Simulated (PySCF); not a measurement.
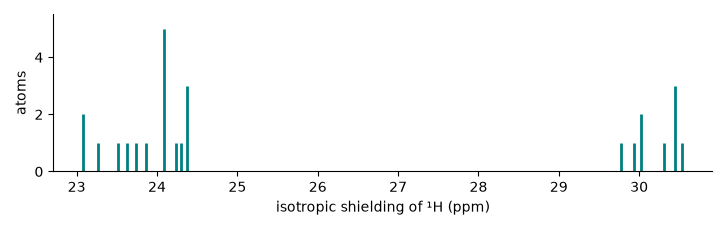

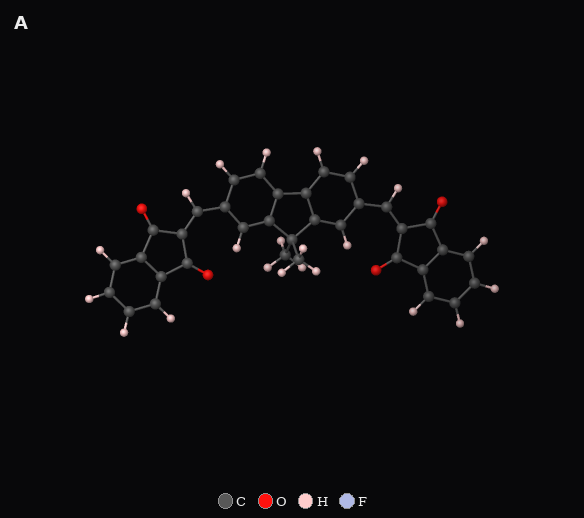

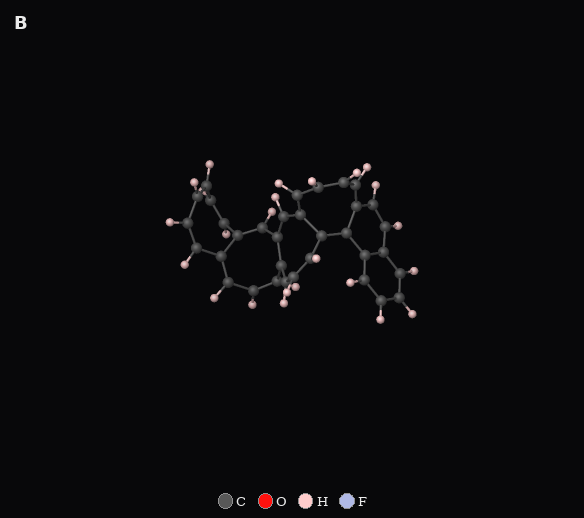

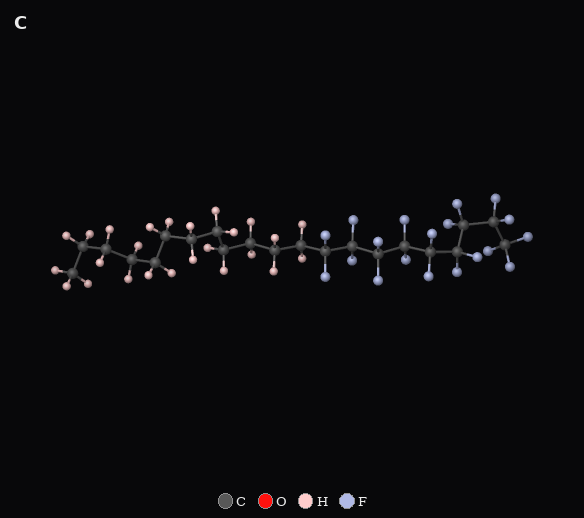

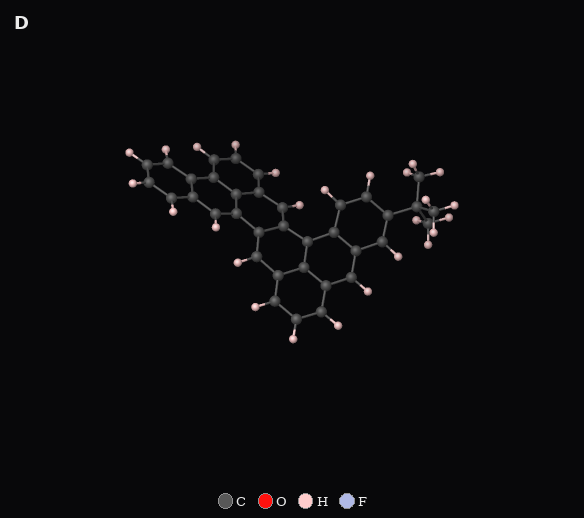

The sticks are computed shieldings of one of the molecules, for one fixed geometry (GFN2-xTB) with near-equal lines merged to their mean. Low shielding means a high chemical shift. Method: GIAO KT3/pcSseg-1 NMR shielding, non-relativistic, gas phase (PySCF 2.14.0).

Question: Match the spectrum to a structure.

Answer: D, `CC(C)(C)c1ccc2c(c1)cc1cccc3cc4c5cc6ccccc6c6cccc(cc4c2c13)c65`. Its 26 H atoms give lines at 23.08 (2 atoms), 23.27, 23.51, 23.62, 23.73, 23.86, 24.09 (5 atoms), 24.24, 24.30, 24.37 (3 atoms), 29.77, 29.93, 30.02 (2 atoms), 30.31, 30.44 (3 atoms), 30.54 ppm.

Time and hardware: 4 timed runs behind this (KT3/pcSseg-1 NMR shielding; inputs of 58 to 65 atoms) took 50 s to 4 min of wall time each, on 2 to 4 threads of various Arm Neoverse and Intel Xeon processors. The hosts were shared with other jobs, which can slow a run.
